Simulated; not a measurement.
# GeCl2 (model cell, started as fluorite): following an unstable mode, part 2 of 3

Aim: this structure of GeCl2 (model cell, started as fluorite) is to be tested for unstable modes, and one is followed downhill.

DFT PBEsol, scalar-relativistic, plane waves, PAW.

So far, highest frequency on the path or at a solved wavevector (cm⁻¹): step 2 (response at finite wavevector) 234. Also lowest frequency on the path (cm⁻¹): step 2 -82.6.

The structure was built from a prototype and need not be the compound's stable phase.

**5. Energy along the mode, all amplitudes (two of the runs are shown above)**

An imaginary frequency means negative curvature, so the energy should fall and then rise again as anharmonic terms take over.

This step gave:

```yaml
depth_at_the_lowest_point_sampled: 15.46 meV/atom
largest_atomic_shift_at_that_point: 0.32 Å
```

Energy from the parent against largest atomic shift:

```
largest atomic shift (Å)  energy from the parent (meV/atom)
                   0.000                                  0
                   0.040                             -0.451
                   0.080                              -1.76
                   0.140                              -5.04
                   0.220                              -10.6
                   0.320                              -15.5
                   0.450                              -6.36
                   0.600                               51.1
```

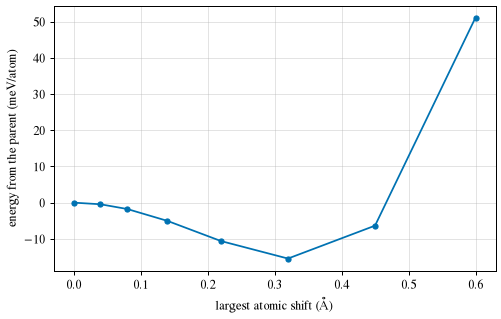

Energy from the parent against largest atomic shift.

Displacement at unit largest shift by atom:

```
atom  x (Å)   y (Å)   z (Å)   size
 Ge1  0.000   0.707   0.707  1.000
 Ge2  0.000  -0.707  -0.707  1.000
 Cl3  0.000  -0.141  -0.141  0.199
 Cl4  0.000   0.141   0.141  0.199
 Cl5  0.000  -0.141  -0.141  0.199
 Cl6  0.000   0.141   0.141  0.199
```

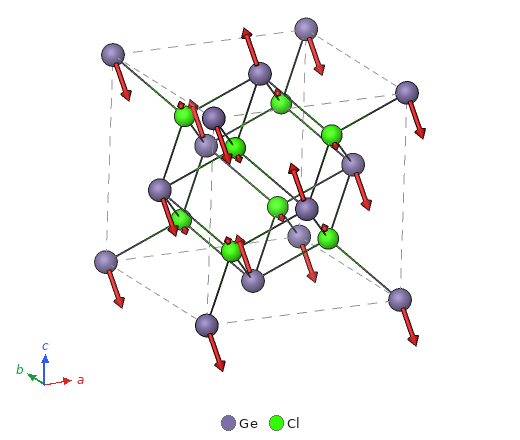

Displacement at unit largest shift as arrows, the longest 1.000 Å. Some periodic images of atoms are drawn too.

The lowest of the steps tried is at 0.32 Å, 15.5 meV/atom below the parent; the bottom of the well need not coincide with a step.

**6. Relaxation from the frozen mode**

Starting from the lowest point found, all atoms and the cell are let go, so that strain and other modes of the same symmetry can join in.

Input file input.yaml:

```yaml
crystal:
  lattice:
    - [0.0, -3.2449479433, -3.2449479433]
    - [0.0, 3.2449479433, -3.2449479433]
    - [6.4898958866, 0.0, 0.0]
  atoms:
    - { symbol: Ge, position: [0.4302687828, 0.5, 0.5] }
    - { symbol: Ge, position: [0.0697312172, 0.0, 0.0] }
    - { symbol: Cl, position: [0.0138791402, 0.5, 0.75] }
    - { symbol: Cl, position: [0.4861208598, 0.0, 0.25] }
    - { symbol: Cl, position: [0.0138791402, 0.5, 0.25] }
    - { symbol: Cl, position: [0.4861208598, 0.0, 0.75] }
kpoints:
  mp_grid: { grid: [6, 6, 4] }
hamiltonian:
  xc: pbesol
scf:
  occupations: { method: fixed }
output:
  forces: true
  stress: true
  eigenvalues: true
relax:
  adjacent_minimum: "off"
  f_tol: 0.002
  max_steps: 120
  cell: { stress_tol: 0.03 }
```

Started as:

```bash
dft run input.yaml --threads 4 --pin off --max-ram 7168MiB --backend cpu --events-out ev --progress --plain --runs-dir out
```

Numbers of over 12 decimals in the logs are rounded to 6 here.

The log of the run:

```text
[...]
Crystal: 6 atoms, lattice volume = 136.673 Å³
Basis set: ecut = 420 eV, 2701 PW (Γ), exchange–correlation on 64×64×90 points (8 copies of the dense FFT grid, shifted against one another)
Bands: 34, of which v1, the nominal top of the filled ones, is band 28 counted from 1 (27 counted from 0)
Symmetry: 8 space group operations
[...]
k-points: 48 of 144
[...]
SCF iter   1: F=—  HF=-12754.195526 eV  |F-HF|=—  |Δ(HF+E_count)|=         —  Δρ=4.59e-3  dr2=4.37e-2  ethr=1.77e-3  ⟨swp⟩=4.7  Hψ=5587  notcnv=0  defer=161
[...]
SCF iter   7: F=-12754.181587 eV  HF=-12754.181587 eV  |F-HF|=1.45e-7  |Δ(HF+E_count)|=   2.74e-6  Δρ=5.19e-6  dr2=4.82e-8  ethr=1.79e-10  ⟨swp⟩=8.5  Hψ=9029  notcnv=0
SCF 1 converged in 7 iterations: F = -12754.181587 eV  dr2 = 4.82e-8
[...]
relax step   1: F+E_penalty+E_count = -12754.18158709 eV  Δ(F+E_penalty+E_count) = +0.000e0 eV  max|allowed force component| = 1.177e-1 eV/Å  Δτ_max = 0.0000 Å  P = +1.958 GPa  Ω = 136.673 Å³  (7 SCF iters, dr2 threshold 1.00e-7 eV, accepted)
Crystal: 6 atoms, lattice volume = 146.658 Å³
Basis set: ecut = 420 eV, 2851 PW (Γ), exchange–correlation on 64×64×90 points (8 copies of the dense FFT grid, shifted against one another)
[...]
iter 1 solved again at ethr=4.70e-4 eV; its pass at ethr=3.10e-3 eV (dr2=2.63e-1 eV) is discarded
[...]
SCF iter   7: F=-12754.226935 eV  HF=-12754.226934 eV  |F-HF|=1.00e-6  |Δ(HF+E_count)|=   8.00e-6  Δρ=1.15e-5  dr2=4.26e-7  ethr=1.07e-9  ⟨swp⟩=8.1  Hψ=8155  notcnv=0
SCF 2 converged in 7 iterations: F = -12754.226935 eV  dr2 = 4.26e-7
relax step   2: F+E_penalty+E_count = -12754.22693535 eV  Δ(F+E_penalty+E_count) = -4.535e-2 eV  max|allowed force component| = 3.091e-1 eV/Å  Δτ_max = 0.1916 Å  P = -0.964 GPa  Ω = 146.658 Å³  energy of the carried Pulay correction = -5.877e-4 eV  (7 SCF iters, dr2 threshold 6.00e-7 eV, accepted)
Crystal: 6 atoms, lattice volume = 150.226 Å³
Basis set: ecut = 420 eV, 2939 PW (Γ), exchange–correlation on 64×64×90 points (8 copies of the dense FFT grid, shifted against one another)
[...]
SCF iter   6: F=-12754.298788 eV  HF=-12754.298786 eV  |F-HF|=1.17e-6  |Δ(HF+E_count)|=   6.68e-6  Δρ=1.15e-5  dr2=3.94e-7  ethr=1.07e-9  ⟨swp⟩=9.0  Hψ=7737  notcnv=0
SCF 3 converged in 6 iterations: F = -12754.298788 eV  dr2 = 3.94e-7
relax step   3: F+E_penalty+E_count = -12754.29878765 eV  Δ(F+E_penalty+E_count) = -7.185e-2 eV  max|allowed force component| = 2.365e-1 eV/Å  Δτ_max = 0.0915 Å  P = -1.010 GPa  Ω = 150.226 Å³  energy of the carried Pulay correction = -7.878e-4 eV  (6 SCF iters, dr2 threshold 6.00e-7 eV, accepted)
[... from here on, the SCF cycles and remarks between the steps are left out ...]
relax step   4: F+E_penalty+E_count = -12754.34776895 eV  Δ(F+E_penalty+E_count) = -4.898e-2 eV  max|allowed force component| = 9.780e-2 eV/Å  Δτ_max = 0.0887 Å  P = +0.069 GPa  Ω = 150.501 Å³  energy of the carried Pulay correction = -8.030e-4 eV  (7 SCF iters, dr2 threshold 6.00e-7 eV, accepted)
relax step   5: F+E_penalty+E_count = -12754.36194332 eV  Δ(F+E_penalty+E_count) = -1.417e-2 eV  max|allowed force component| = 1.200e-1 eV/Å  Δτ_max = 0.1380 Å  P = +0.653 GPa  Ω = 155.636 Å³  energy of the carried Pulay correction = -1.082e-3 eV  (7 SCF iters, dr2 threshold 5.98e-7 eV, accepted)
relax step   6: F+E_penalty+E_count = -12754.36956770 eV  Δ(F+E_penalty+E_count) = -7.624e-3 eV  max|allowed force component| = 6.817e-3 eV/Å  Δτ_max = 0.0319 Å  P = -0.046 GPa  Ω = 155.976 Å³  energy of the carried Pulay correction = -1.100e-3 eV  (6 SCF iters, dr2 threshold 6.00e-7 eV, accepted)
relax step   7: F+E_penalty+E_count = -12754.36971331 eV  Δ(F+E_penalty+E_count) = -1.456e-4 eV  max|allowed force component| = 1.115e-3 eV/Å  Δτ_max = 0.0020 Å  P = -0.001 GPa  Ω = 155.639 Å³  energy of the carried Pulay correction = -1.082e-3 eV  (5 SCF iters, dr2 threshold 2.38e-8 eV, accepted)
relax step   8: F+E_penalty+E_count = -12754.38073790 eV  Δ(F+E_penalty+E_count) = -1.102e-2 eV  max|allowed force component| = 2.051e-3 eV/Å  Δτ_max = 0.0000 Å  P = +0.133 GPa  Ω = 155.639 Å³  stress off target by 3.31e-1 GPa  SCF on the basis re-selected at this cell (its energy is not comparable with the rows above)  (9 SCF iters)
relax step   9: F+E_penalty+E_count = -12754.38492319 eV  Δ(F+E_penalty+E_count) = -4.185e-3 eV  max|allowed force component| = 1.404e-2 eV/Å  Δτ_max = 0.0092 Å  P = +0.192 GPa  Ω = 156.129 Å³  energy of the carried Pulay correction = -3.762e-5 eV  (6 SCF iters, dr2 threshold 2.73e-7 eV, accepted)
relax step  10: F+E_penalty+E_count = -12754.38939372 eV  Δ(F+E_penalty+E_count) = -4.471e-3 eV  max|allowed force component| = 1.049e-2 eV/Å  Δτ_max = 0.0483 Å  P = +0.114 GPa  Ω = 158.882 Å³  energy of the carried Pulay correction = -2.259e-4 eV  (7 SCF iters, dr2 threshold 1.77e-7 eV, accepted)
relax step  11: F+E_penalty+E_count = -12754.39024472 eV  Δ(F+E_penalty+E_count) = -8.510e-4 eV  max|allowed force component| = 4.668e-3 eV/Å  Δτ_max = 0.0086 Å  P = +0.110 GPa  Ω = 159.940 Å³  energy of the carried Pulay correction = -3.070e-4 eV  (6 SCF iters, dr2 threshold 3.63e-8 eV, accepted)
relax step  12: F+E_penalty+E_count = -12754.39071113 eV  Δ(F+E_penalty+E_count) = -4.664e-4 eV  max|allowed force component| = 4.801e-3 eV/Å  Δτ_max = 0.0102 Å  P = +0.003 GPa  Ω = 161.861 Å³  energy of the carried Pulay correction = -4.719e-4 eV  (6 SCF iters, dr2 threshold 5.29e-8 eV, accepted)
relax step  13: F+E_penalty+E_count = -12754.39066105 eV  Δ(F+E_penalty+E_count) = +5.008e-5 eV  max|allowed force component| = 6.214e-3 eV/Å  Δτ_max = 0.0044 Å  P = +0.001 GPa  Ω = 162.301 Å³  energy of the carried Pulay correction = -5.127e-4 eV  (7 SCF iters, dr2 threshold 1.44e-9 eV, rejected (line search))
relax step  14: F+E_penalty+E_count = -12754.39072216 eV  Δ(F+E_penalty+E_count) = -1.103e-5 eV  max|allowed force component| = 9.979e-4 eV/Å  Δτ_max = 0.0020 Å  P = -0.005 GPa  Ω = 162.059 Å³  energy of the carried Pulay correction = -4.899e-4 eV  (8 SCF iters, accepted)
Basis set: ecut = 420 eV, 3163 PW (Γ), exchange–correlation on 80×60×90 points (8 copies of the dense FFT grid, shifted against one another)
[...]
SCF iter   9: F=-12754.391629 eV  HF=-12754.391629 eV  |F-HF|=0.00e0  |Δ(HF+E_count)|=  2.33e-10  Δρ=2.80e-8  dr2=2.92e-12  ethr=1.00e-12  ⟨swp⟩=11.7  Hψ=8946  notcnv=0
SCF 15 converged in 9 iterations: F = -12754.391629 eV  dr2 = 2.92e-12
relax step  15: F+E_penalty+E_count = -12754.39162864 eV  Δ(F+E_penalty+E_count) = -9.065e-4 eV  max|allowed force component| = 1.241e-3 eV/Å  Δτ_max = 0.0000 Å  P = +0.001 GPa  Ω = 162.059 Å³  stress off target by 1.71e-2 GPa  SCF on the basis re-selected at this cell (its energy is not comparable with the rows above)  (9 SCF iters)
[...]
SCF converged after 9 iterations
Free energy (F): -12754.391629 eV
[...]
Internal energy: -12754.391629 eV  (E = F + TS)
E sigma→0 (E₀):  -12754.391629 eV
Fermi energy:    2.541812 eV
[...]
--- Forces (eV/Å), atoms counted from 1 ---
  atom   1  Ge     0.00000000     0.00124097     0.00124097
  atom   2  Ge     0.00000000    -0.00124097    -0.00124097
  atom   3  Cl    -0.00063805    -0.00115523    -0.00115523
  atom   4  Cl    -0.00063805     0.00115523     0.00115523
  atom   5  Cl     0.00063805    -0.00115523    -0.00115523
  atom   6  Cl     0.00063805     0.00115523     0.00115523
  max |Σ_I F_I| component: 8.67e-18 eV/Å
--- Stress (GPa, compression-positive) ---
       -0.007759       0.000000       0.000000
        0.000000       0.004930       0.012125
        0.000000       0.012125       0.004930
  P = ⅓ Tr σ = 0.0007 GPa (0.007 kbar)
--- Band table (eV; the first three rows and the last of 48) ---
  k-point 0: bands = [... 24 lower, 1.4439, 1.8143, 1.8276, 1.8557, 5.2328, 5.5952, 6.5200, 6.7007, ... 2 higher]
  k-point 1: bands = [... 24 lower, 1.3655, 1.4142, 1.7934, 2.0825, 5.6041, 6.0092, 6.3011, 6.4816, ... 2 higher]
  k-point 2: bands = [... 24 lower, 1.3095, 1.3095, 2.0628, 2.0628, 6.1625, 6.1625, 6.3899, 6.3899, ... 2 higher]
  k-point 47: bands = [... 24 lower, 1.4205, 1.4205, 2.3084, 2.3084, 6.3025, 6.3025, 7.4229, 7.4229, ... 2 higher]
--- Relaxed structure (13 steps of the walk, 12 accepted, 2 SCFs on fresh bases) ---
  F+E_penalty+E_count = -12754.39162864 eV   max|allowed force component| = 1.241e-3 eV/Å   (the final SCF, on the basis selected at the relaxed cell)
  cell:  # Å, volume = 162.0590 Å³
    - [0, -3.967475, -3.967475]
    - [0, 3.078808, -3.078808]
    - [6.633556, 0, 0]
  atoms:
    - { symbol: Ge, position: [0.340347, 0.500000, 0.5] }
    - { symbol: Ge, position: [0.159653, -2.7755575615628914e-17, 1.2251068538675322e-19] }
    - { symbol: Cl, position: [0.018583, 0.5, 0.745394] }
    - { symbol: Cl, position: [0.481417, 0.0, 0.245394] }
    - { symbol: Cl, position: [0.018583, 0.5, 0.254606] }
    - { symbol: Cl, position: [0.481417, 0.0, 0.754606] }
```

Wall time 49 s (4 threads of Arm Neoverse V2, shared host); peak memory 0.59 GiB.

Step by step:

```
step  energy less that of the first step (eV)  largest force component (eV/Å)  pressure (GPa)  volume (Å³)
   1                                   0.0000                          0.1177            1.96       136.67
   2                                  -0.0453                          0.3091           -0.96       146.66
   3                                  -0.1172                          0.2365           -1.01       150.23
   4                                  -0.1662                          0.0978            0.07       150.50
   5                                  -0.1804                          0.1200            0.65       155.64
   6                                  -0.1880                          0.0068           -0.05       155.98
   7                                  -0.1881                          0.0011            0.00       155.64
  8*                                  -0.1992                          0.0021            0.13       155.64
   9                                  -0.2033                          0.0140            0.19       156.13
  10                                  -0.2078                          0.0105            0.11       158.88
  11                                  -0.2087                          0.0047            0.11       159.94
  12                                  -0.2091                          0.0048            0.00       161.86
  13                                  -0.2091                          0.0062            0.00       162.30
  14                                  -0.2091                          0.0010            0.00       162.06
 15*                                  -0.2100                          0.0012            0.00       162.06
```

Relaxation steps marked * repeat the geometry before them on a plane-wave basis chosen anew for their cell, so energy and pressure can jump there. Relaxation step 13 was tried and not accepted.

The run keeps the 8 symmetry operations that it works with, so distortions that break them were not tested.

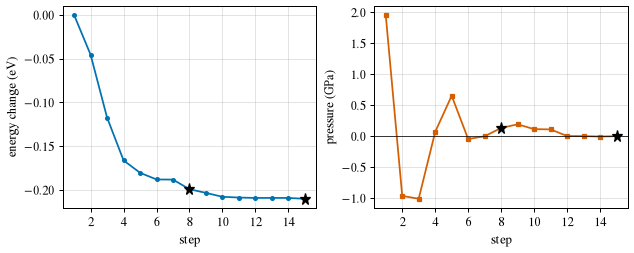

Energy and pressure along the relaxation. Stars mark steps on a basis chosen anew.

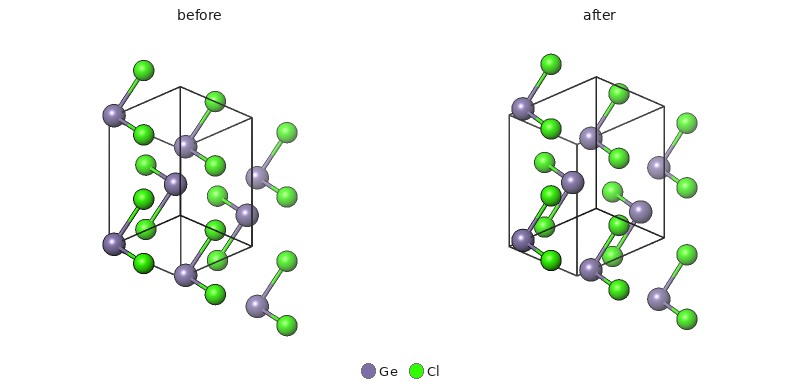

Before and after, at one scale.

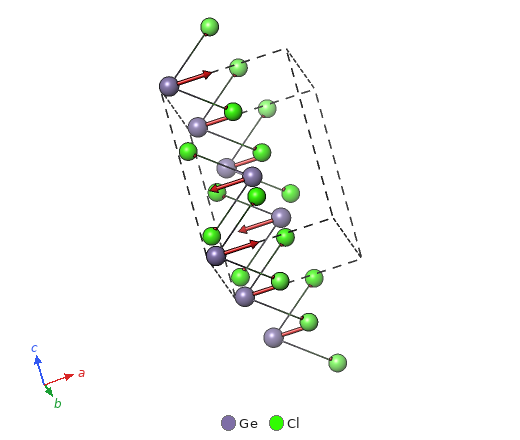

Displacements in the relaxation, exaggerated, measured against the changing cell; the longest in the cell stands for 0.50 Å. 1×2×1 cells are drawn. Some periodic images of atoms are drawn too.

```
     cell as run  before  after   change
           a (Å)   4.589  5.611  +22.3 %
           b (Å)   4.589  4.354   -5.1 %
           c (Å)   6.490  6.634   +2.2 %
volume (Å³/atom)   22.78  27.01  +18.6 %
```

The atoms that moved most (Å, as changes of fractional coordinates times the final cell):

```
atom      dx      dy      dz  length
 Ge2   0.000  -0.357  -0.357   0.505
 Ge1   0.000   0.357   0.357   0.505
 Cl4  -0.031   0.019   0.019   0.040
 Cl5   0.031  -0.019  -0.019   0.040
 Cl6   0.031   0.019   0.019   0.040
 Cl3  -0.031  -0.019  -0.019   0.040
```

The relaxed structure:

```xyz
6
Lattice="0.0000 -3.9675 -3.9675 0.0000 3.0788 -3.0788 6.6336 0.0000 0.0000" Properties=species:S:1:pos:R:3 pbc="T T T"
Ge    3.3168    0.1891   -2.8897
Ge    0.0000   -0.6334   -0.6334
Cl    4.9446    1.4657   -1.6131
Cl    1.6278   -1.9100   -1.9100
Cl    1.6889    1.4657   -1.6131
Cl    5.0057   -1.9100   -1.9100
```

Numbers from this step:

```yaml
pressure: 7.01e-4 GPa
gap_on_the_k_mesh: 2.611 eV
volume_per_atom: 27.01 Å³
```

The distorted start has space group Pmmn; the relaxation ends in Pmmn.

**7. The new phase in its own primitive cell**

The relaxed structure is symmetrised, reduced to its primitive cell and relaxed tightly, as its phonons need.

Input file input.yaml:

```yaml
crystal:
  lattice:
    - [4.3540923013, 0.0, 0.0]
    - [0.0, 6.6335559376, 0.0]
    - [0.0, 0.0, 5.6108568268]
  atoms:
    - { symbol: Ge, position: [0.5, 0.5, 0.0903473285] }
    - { symbol: Ge, position: [0.0, 0.0, 0.9096526715] }
    - { symbol: Cl, position: [0.5, 0.2546060248, 0.7685834359] }
    - { symbol: Cl, position: [0.0, 0.7546060248, 0.2314165641] }
    - { symbol: Cl, position: [0.5, 0.7453939752, 0.7685834359] }
    - { symbol: Cl, position: [0.0, 0.2453939752, 0.2314165641] }
kpoints:
  mp_grid: { grid: [6, 4, 4] }
hamiltonian:
  xc: pbesol
scf:
  occupations: { method: fixed }
output:
  forces: true
  stress: true
  eigenvalues: true
relax:
  adjacent_minimum: "off"
  f_tol: 0.001
  max_steps: 60
  cell: { stress_tol: 0.01 }
```

The log of the run:

```text
[...]
Crystal: 6 atoms, lattice volume = 162.059 Å³
Basis set: ecut = 420 eV, 3163 PW (Γ), exchange–correlation on 60×90×80 points (8 copies of the dense FFT grid, shifted against one another)
Bands: 34, of which v1, the nominal top of the filled ones, is band 28 counted from 1 (27 counted from 0)
Symmetry: 8 space group operations
[...]
k-points: 36 of 96
[...]
cell:  # Å, volume = 162.9055 Å³
    - [4.336965, 0.0, 0.0]
    - [0.0, 6.638367, 0.0]
    - [0.0, 0.0, 5.658335]
  atoms:
    - { symbol: Ge, position: [0.500000, 0.500000, 0.088792] }
    - { symbol: Ge, position: [0, 0, 0.911208] }
    - { symbol: Cl, position: [0.500000, 0.254683, 0.769523] }
    - { symbol: Cl, position: [0, 0.754683, 0.230477] }
    - { symbol: Cl, position: [0.500000, 0.745317, 0.769523] }
    - { symbol: Cl, position: [0, 0.245317, 0.230477] }
[key lines of the parts left out:]
SCF converged after 9 iterations
Free energy (F): -12754.391748 eV
Fermi energy:    2.490947 eV
P = ⅓ Tr σ = 0.0018 GPa (0.018 kbar)
```

It took 23 s on 4 threads; peak memory 0.56 GiB; 88 s of CPU time.

Relaxation path:

```
step  energy less that of the first step (eV)  largest force component (eV/Å)  pressure (GPa)  volume (Å³)
   1                                   0.0000                          0.0018            0.00       162.06
   2                                   0.0000                          0.0016            0.01       162.19
   3                                   0.0000                          0.0022            0.01       162.50
   4                                   0.0000                          0.0024           -0.02       162.80
   5                                  -0.0001                          0.0030            0.00       162.93
   6                                  -0.0001                          0.0030            0.00       162.93
   7                                  -0.0001                          0.0009            0.00       162.86
   8                                  -0.0001                          0.0007            0.00       162.91
  9*                                  -0.0001                          0.0007            0.00       162.91
```

Relaxation steps marked * repeat the geometry before them on a plane-wave basis chosen anew for their cell, so energy and pressure can jump there.

Forces are held to the 8 operations that the run works with; a distortion that breaks them can't arise in this run.

```
conventional cell, symmetrised  before  after  change
                         a (Å)   4.354  4.337  -0.4 %
                         b (Å)   6.634  6.638  +0.1 %
                         c (Å)   5.611  5.658  +0.8 %
              volume (Å³/atom)   27.01  27.15  +0.5 %
```

The relaxed structure:

```cif
data_structure
_symmetry_space_group_name_H-M 'P 1'
_symmetry_Int_Tables_number 1
_cell_length_a 4.3370
_cell_length_b 6.6384
_cell_length_c 5.6583
_cell_angle_alpha 90.000
_cell_angle_beta 90.000
_cell_angle_gamma 90.000
_cell_volume 162.91
loop_
_atom_site_label
_atom_site_type_symbol
_atom_site_fract_x
_atom_site_fract_y
_atom_site_fract_z
_atom_site_occupancy
Ge1 Ge 0.50000 0.50000 0.08879 1
Ge2 Ge 0.00000 0.00000 0.91121 1
Cl3 Cl 0.50000 0.25468 0.76952 1
Cl4 Cl 0.00000 0.75468 0.23048 1
Cl5 Cl 0.50000 0.74532 0.76952 1
Cl6 Cl 0.00000 0.24532 0.23048 1
```

Numbers from this step:

```yaml
pressure: 0.001772 GPa
gap_on_the_k_mesh: 2.625 eV
volume_per_atom: 27.15 Å³
direct_gap_on_mesh: 3.192 eV
```

The largest force component left is 0.72 meV/Å and the pressure is 0.002 GPa, within the tolerances set. The cell now holds 27.15 Å³/atom.

[end of part 2 of 3]

[Logs are printed without paths, hosts, clocks, repeated set-up lines and the standing remarks that a program may print on its own settings, such as how far it seeks lower states.]

[Hosts, paths, dates, database ids (printed as entryN), source tags and the programs' standing remarks are cut or masked in the printed files.]
